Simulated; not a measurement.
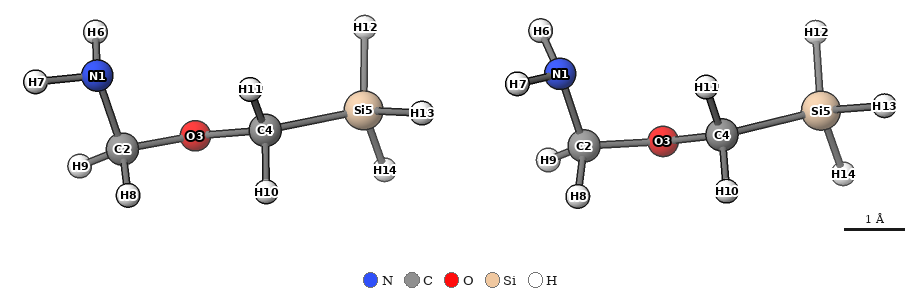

Two geometries of C2H9NOSi, drawn at one scale. One is the start of a relaxation, the other its converged end. The picture is a ball-and-stick view, seen face on.

These are results of RKS B3LYP-D4/def2-SVP, not measurements. Settings: no spin polarisation; force threshold 0.015 eV/Å; at most 40 steps.

> Which one is relaxed?

The right one is the relaxed one. The run was meant to prepare an end point of a later path (torsion) calculation, from a guessed geometry; whether the relaxed structure still is that end point isn't judged here. H7 moves most after the best rigid fit: 0.55 Å. Largest moves by element: H 0.55 Å, O 0.16 Å, C 0.16 Å, N 0.11 Å, Si 0.05 Å. Near-neighbour distances that change, for instance: C4–Si5 1.826 → 1.895 Å, O3–C4 1.481 → 1.418 Å, C2–H8 1.053 → 1.110 Å, Si5–H13 1.449 → 1.495 Å. Bond angles that change, for instance: O3–C4–Si5 118.8° → 108.0°, H6–N1–H7 100.5° → 109.0°, O3–C4–H10 103.2° → 111.0°. Among other motions, groups turn about N1–C2 by about 35°. Over 10 accepted moves (11 points after the start) the energy falls by 50.9 kJ/mol. The largest force component goes from 3.9 to 0.014 eV/Å. The line search rejected the trial step at point 6 of the run, counted from 0.

The B3LYP-D4/def2-SVP relaxation behind this (14 atoms in its input) needed 45 s of wall time on 2 threads of Arm Neoverse V1, with a peak memory of 0.28 GiB. The command was `dft run input.yaml --threads 2 --pin off --max-ram 3072MiB --backend cpu --events-out ev --progress --plain --runs-dir out`. The host was shared, so the time is rough. The program was a development build.
